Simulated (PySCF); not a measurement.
# SCS-MP2/def2-TZVP (core potential) run of SnS (SMILES [S][Sn])

Aim: the energy change on altering one bond length of SnS at SCS-MP2/def2-TZVP (core potential), from 2 runs. The job is set up through a Python script.

The calculation is run with PySCF 2.14.0.

8 further runs of the same task are left out: 5 that didn't finish, 3 set aside as unsound or not needed. Runs told in other sessions of the task aren't counted.

### 1 The structure to begin with

SnS has 2 atoms, charge 0, and is taken as a singlet. As SMILES, `[S][Sn]`. The bond length is the measured one.

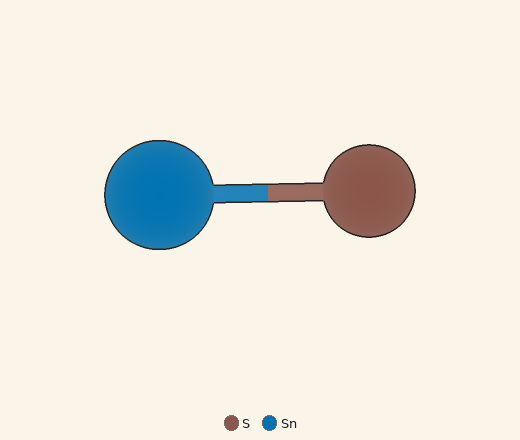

Viewed from a chosen angle; sulfur brown, tin blue.

### 2 A single-point energy at SCS-MP2/def2-TZVP (core potential)

Input file input.py:

```python
# SnS
from pyscf import gto, mp

mol = gto.Mole()
mol.atom = '''
S      0.000000     0.000000     0.000000
Sn     0.000000     0.000000     2.209026
'''
mol.basis = 'def2-tzvp'
mol.spin = 0
mol.charge = 0
mol.max_memory = 1860
mol.verbose = 4
mol.ecp = {'Sn': 'def2-svp'}
mol.build()

myscf = mol.RHF()
myscf.conv_tol = 1e-10
myscf.kernel()
if not myscf.converged:
    myscf = myscf.newton().run(myscf.mo_coeff, myscf.mo_occ)

pt = mp.MP2(myscf, frozen=9).run()
e_tot = myscf.e_tot + 1.2 * pt.e_corr_os + pt.e_corr_ss / 3
print('E(%s) = %.9f' % ('SCS-MP2', e_tot))
```

On the command line:

```console
OMP_NUM_THREADS=1 python input.py
```

What it wrote:

```text
PySCF version 2.14.0

[INPUT] num. atoms = 2
[INPUT] num. electrons = 38
[INPUT] charge = 0
[INPUT] spin (= nelec alpha-beta = 2S) = 0
[INPUT] symmetry False subgroup None
[INPUT] Mole.unit = angstrom
[INPUT] Symbol           X                Y                Z      unit          X                Y                Z       unit  Magmom
[INPUT]  1 S      0.000000000000   0.000000000000   0.000000000000 AA    0.000000000000   0.000000000000   0.000000000000 Bohr   0.0
[INPUT]  2 Sn     0.000000000000   0.000000000000   2.209026000000 AA    0.000000000000   0.000000000000   4.174454142043 Bohr   0.0

nuclear repulsion = 84.3224019291036
number of shells = 29
number of NR pGTOs = 154
number of NR cGTOs = 87
basis = def2-tzvp
ecp = {'Sn': 'def2-svp'}

******** <class 'pyscf.scf.hf.RHF'> ********
method = RHF
initial guess = minao
damping factor = 0
level_shift factor = 0
DIIS = <class 'pyscf.scf.diis.CDIIS'>
diis_start_cycle = 1
diis_space = 8
diis_damp = 0
SCF conv_tol = 1e-10
SCF conv_tol_grad = None
SCF max_cycles = 50
direct_scf = True
direct_scf_tol = 1e-13
Set gradient conv threshold to 1e-05
Initial guess from minao.
init E= -573.483429071176
  HOMO = -0.660088543937629  LUMO = -0.464865084414701  gap/eV = 5.31230
cycle= 1 E= -610.27224020248  delta_E= -36.8  |g|= 2.15  |ddm|= 30.9
  HOMO = -0.212299886595858  LUMO = 0.0793317250756817  gap/eV = 7.93570
cycle= 2 E= -610.668878960164  delta_E= -0.397  |g|= 1.23  |ddm|= 4.64
  HOMO = -0.302796736042431  LUMO = 0.00376325797078594  gap/eV = 8.34192
cycle= 3 E= -610.927188548253  delta_E= -0.258  |g|= 0.178  |ddm|= 1.55
  HOMO = -0.359311701949433  LUMO = 0.00279129872638838  gap/eV = 9.85332
cycle= 4 E= -610.935846400364  delta_E= -0.00866  |g|= 0.071  |ddm|= 0.253
  HOMO = -0.347779677479332  LUMO = 0.00292243084836287  gap/eV = 9.54309
cycle= 5 E= -610.937291409579  delta_E= -0.00145  |g|= 0.0122  |ddm|= 0.0975
  HOMO = -0.349605021951991  LUMO = 0.00280539837302079  gap/eV = 9.58958
cycle= 6 E= -610.937453108536  delta_E= -0.000162  |g|= 0.00457  |ddm|= 0.0464
  HOMO = -0.349303218414165  LUMO = 0.00288548448622798  gap/eV = 9.58354
cycle= 7 E= -610.93747667448  delta_E= -2.36e-05  |g|= 0.00223  |ddm|= 0.0145
  HOMO = -0.349230628817032  LUMO = 0.00286530244090638  gap/eV = 9.58102
cycle= 8 E= -610.937483105629  delta_E= -6.43e-06  |g|= 0.000499  |ddm|= 0.00884
  HOMO = -0.34929547638853  LUMO = 0.00287292327033838  gap/eV = 9.58299
cycle= 9 E= -610.937483399024  delta_E= -2.93e-07  |g|= 8.23e-05  |ddm|= 0.00176
  HOMO = -0.34928469235465  LUMO = 0.00286255584905213  gap/eV = 9.58241
cycle= 10 E= -610.937483404649  delta_E= -5.62e-09  |g|= 1.68e-05  |ddm|= 0.000281
  HOMO = -0.349283320434191  LUMO = 0.0028614168109701  gap/eV = 9.58235
cycle= 11 E= -610.93748340482  delta_E= -1.71e-10  |g|= 4.25e-06  |ddm|= 6.13e-05
  HOMO = -0.349282965056019  LUMO = 0.00286076977544409  gap/eV = 9.58232
cycle= 12 E= -610.937483404834  delta_E= -1.46e-11  |g|= 9.42e-07  |ddm|= 1.75e-05
  HOMO = -0.349283034529827  LUMO = 0.00286091936873528  gap/eV = 9.58233
Extra cycle  E= -610.937483404836  delta_E= -1.59e-12  |g|= 5.23e-07  |ddm|= 1.8e-06
converged SCF energy = -610.937483404836

******** <class 'pyscf.mp.mp2.RMP2'> ********
nocc = 10, nmo = 78
frozen orbitals 9
E(RMP2) = -611.406472037583  E_corr = -0.468988632746817
E(SCS-RMP2) = -611.371234092214  E_corr = -0.433750687378009
E_corr(same-spin) = -0.148887313751736
E_corr(oppo-spin) = -0.32010131899508
E(SCS-MP2) = -611.371234092
```

Wall time 2.3 s (1 thread of Arm Neoverse V1, shared host); peak memory 0.19 GiB.

### 3 The distorted shape, same level

Input file calc.py:

```python
from pyscf import gto, scf, mp

system = gto.Mole()
system.atom = '''
S      0.000000     0.000000    -5.009426
Sn     0.000000     0.000000     4.174454
'''
system.max_memory = 1860
system.unit = 'bohr'
system.verbose = 4
system.basis = 'def2-tzvp'
system.spin = 0
system.ecp = {'Sn': 'def2-svp'}
system.build()

calc0 = scf.RHF(system)
calc0.conv_tol = 1e-10
calc0.kernel()
if not calc0.converged:
    calc0 = calc0.newton().run(calc0.mo_coeff, calc0.mo_occ)

pt = mp.MP2(calc0, frozen=9).run()
e_final = calc0.e_tot + 1.2 * pt.e_corr_os + pt.e_corr_ss / 3
print('Final energy', e_final)
```

On the command line:

```console
OMP_NUM_THREADS=1 python calc.py
```

What it wrote:

```text
PySCF version 2.14.0

[INPUT] num. atoms = 2
[INPUT] num. electrons = 38
[INPUT] charge = 0
[INPUT] spin (= nelec alpha-beta = 2S) = 0
[INPUT] symmetry False subgroup None
[INPUT] Mole.unit = bohr
[INPUT] Symbol           X                Y                Z      unit          X                Y                Z       unit  Magmom
[INPUT]  1 S      0.000000000000   0.000000000000  -2.650874078990 AA    0.000000000000   0.000000000000  -5.009426000000 Bohr   0.0
[INPUT]  2 Sn     0.000000000000   0.000000000000   2.209025924834 AA    0.000000000000   0.000000000000   4.174454000000 Bohr   0.0

nuclear repulsion = 38.3280269341498
number of shells = 29
number of NR pGTOs = 154
number of NR cGTOs = 87
basis = def2-tzvp
ecp = {'Sn': 'def2-svp'}

******** <class 'pyscf.scf.hf.RHF'> ********
method = RHF
initial guess = minao
damping factor = 0
level_shift factor = 0
DIIS = <class 'pyscf.scf.diis.CDIIS'>
diis_start_cycle = 1
diis_space = 8
diis_damp = 0
SCF conv_tol = 1e-10
SCF conv_tol_grad = None
SCF max_cycles = 50
direct_scf = True
direct_scf_tol = 1e-13
Set gradient conv threshold to 1e-05
Initial guess from minao.
init E= -573.004594244702
  HOMO = -0.529715134215312  LUMO = -0.413730757385361  gap/eV = 3.15610
cycle= 1 E= -605.093788324144  delta_E= -32.1  |g|= 2.81  |ddm|= 30.5
  HOMO = -0.462119429983005  LUMO = -0.333554419738671  gap/eV = 3.49843
cycle= 2 E= -511.62448070024  delta_E= 93.5  |g|= 10.3  |ddm|= 16.3

WARN: HOMO -0.227952534318522 == LUMO -0.227952534318487

cycle= 3 E= -604.385564824672  delta_E= -92.8  |g|= 2.61  |ddm|=   14
  HOMO = -0.182372278893312  LUMO = 0.0194058231112668  gap/eV = 5.49066
cycle= 4 E= -609.947273099808  delta_E= -5.56  |g|= 1.25  |ddm|= 3.34
  HOMO = -0.309416136481076  LUMO = -0.0402834307221198  gap/eV = 7.32347
cycle= 5 E= -610.100894680324  delta_E= -0.154  |g|= 0.742  |ddm|= 1.25
  HOMO = -0.154984953957962  LUMO = -0.131780778001144  gap/eV = 0.63142
cycle= 6 E= -607.815114709856  delta_E= 2.29  |g|= 1.86  |ddm|= 2.79
  HOMO = -0.18518833243445  LUMO = -0.136579728199213  gap/eV = 1.32271
cycle= 7 E= -610.346469407013  delta_E= -2.53  |g|= 0.426  |ddm|= 2.44
  HOMO = -0.189710124513341  LUMO = -0.151674815766701  gap/eV = 1.03499
cycle= 8 E= -610.204527351639  delta_E= 0.142  |g|= 0.991  |ddm|= 1.54
  HOMO = -0.192750594396146  LUMO = -0.142669277551352  gap/eV = 1.36278
cycle= 9 E= -609.827683614381  delta_E= 0.377  |g|=  1.4  |ddm|= 0.286
  HOMO = -0.203545321590793  LUMO = -0.129629521369292  gap/eV = 2.01135
cycle= 10 E= -610.335799459591  delta_E= -0.508  |g|= 0.791  |ddm|= 0.436
  HOMO = -0.205794082101913  LUMO = -0.128417961950522  gap/eV = 2.10551
cycle= 11 E= -610.385221405628  delta_E= -0.0494  |g|= 0.701  |ddm|= 0.0707
  HOMO = -0.21430666731364  LUMO = -0.12620025515665  gap/eV = 2.39750
cycle= 12 E= -610.535044292501  delta_E= -0.15  |g|= 0.331  |ddm|= 0.313
  HOMO = -0.224681397515386  LUMO = -0.12194351981069  gap/eV = 2.79564
cycle= 13 E= -610.583249246576  delta_E= -0.0482  |g|= 0.145  |ddm|= 0.239
  HOMO = -0.224601569153047  LUMO = -0.122508299306225  gap/eV = 2.77810
cycle= 14 E= -610.589357580392  delta_E= -0.00611  |g|= 0.121  |ddm|= 0.0488
  HOMO = -0.211701934751062  LUMO = -0.120766520145664  gap/eV = 2.47448
cycle= 15 E= -610.311645086194  delta_E= 0.278  |g|= 0.831  |ddm|= 0.642
  HOMO = -0.244167117215637  LUMO = -0.106952159938829  gap/eV = 3.73381
cycle= 16 E= -610.556521191552  delta_E= -0.245  |g|= 0.243  |ddm|= 0.884
  HOMO = -0.228792417775774  LUMO = -0.114521833962193  gap/eV = 3.10946
cycle= 17 E= -610.566948920487  delta_E= -0.0104  |g|= 0.108  |ddm|=  0.5
  HOMO = -0.228837848246585  LUMO = -0.114853376178016  gap/eV = 3.10168
cycle= 18 E= -610.572120113586  delta_E= -0.00517  |g|= 0.0058  |ddm|= 0.0923
  HOMO = -0.22682431411406  LUMO = -0.116271805801573  gap/eV = 3.00829
cycle= 19 E= -610.572092969219  delta_E= 2.71e-05  |g|= 0.00363  |ddm|= 0.0173
  HOMO = -0.226236951450453  LUMO = -0.116501742404084  gap/eV = 2.98605
cycle= 20 E= -610.572021836246  delta_E= 7.11e-05  |g|= 0.00852  |ddm|= 0.0217
  HOMO = -0.226204602310587  LUMO = -0.116454090715877  gap/eV = 2.98646
cycle= 21 E= -610.572049379296  delta_E= -2.75e-05  |g|= 0.00289  |ddm|= 0.00814
  HOMO = -0.226231967496521  LUMO = -0.116412440424869  gap/eV = 2.98834
cycle= 22 E= -610.572053317285  delta_E= -3.94e-06  |g|= 0.000539  |ddm|= 0.00367
  HOMO = -0.226240327607393  LUMO = -0.11641366662161  gap/eV = 2.98854
cycle= 23 E= -610.572053322318  delta_E= -5.03e-09  |g|= 0.000173  |ddm|= 0.0012
  HOMO = -0.226257588492743  LUMO = -0.116409554651462  gap/eV = 2.98912
cycle= 24 E= -610.572053324883  delta_E= -2.57e-09  |g|= 5.11e-06  |ddm|= 0.000406
  HOMO = -0.226258045972408  LUMO = -0.116408925633809  gap/eV = 2.98915
cycle= 25 E= -610.572053324842  delta_E= 4.15e-11  |g|= 1.33e-06  |ddm|= 3.14e-05
  HOMO = -0.226258098737015  LUMO = -0.116408812445812  gap/eV = 2.98915
Extra cycle  E= -610.572053324838  delta_E= 3.52e-12  |g|= 4.73e-06  |ddm|= 6.55e-06
converged SCF energy = -610.572053324838

******** <class 'pyscf.mp.mp2.RMP2'> ********
nocc = 10, nmo = 78
frozen orbitals 9
E(RMP2) = -611.393717702137  E_corr = -0.82166437729876
E(SCS-RMP2) = -611.332555361099  E_corr = -0.760502036260625
E_corr(same-spin) = -0.260186788266793
E_corr(oppo-spin) = -0.561477589031967
Final energy -611.3325553610989
```

Run time: 2.8 s. Hardware: 1 thread of Arm Neoverse V1, shared host; peak memory 0.19 GiB.

### 4 Outcome

At SCS-MP2/def2-TZVP (core potential), 9 core orbitals frozen:

| quantity | value |
| --- | --- |
| first shape: total energy | -611.37123 Eh |
| first shape: dipole moment (Hartree–Fock density) | 4.18 D |
| first shape: HOMO energy (Hartree–Fock orbitals) | -9.50 eV |
| first shape: LUMO energy (Hartree–Fock orbitals) | 0.08 eV |
| first shape: HOMO–LUMO gap (Hartree–Fock orbitals) | 9.58 eV |
| first shape: correlation energy (9 core orbitals frozen) | -433.8 mEh |
| distorted shape: total energy | -611.33256 Eh |
| distorted shape: dipole moment (Hartree–Fock density) | 14.20 D |
| distorted shape: HOMO energy (Hartree–Fock orbitals) | -6.16 eV |
| distorted shape: LUMO energy (Hartree–Fock orbitals) | -3.17 eV |
| distorted shape: HOMO–LUMO gap (Hartree–Fock orbitals) | 2.99 eV |
| distorted shape: correlation energy (9 core orbitals frozen) | -760.5 mEh |
| energy change with the S1–Sn2 bond stretched from 2.209 to 4.860 Å | 1.053 eV |

What this shows: One bond (distorted shape) is far stretched, which a spin-restricted single reference describes badly; perturbation theory on it can break down and give far too much correlation. With the S1–Sn2 bond stretched from 2.209 to 4.860 Å the energy rises by 1.05 eV (102 kJ/mol). The first shape isn't relaxed at this level, so the change isn't measured from a minimum. A restricted reference can't describe the breaking bond well at this length.
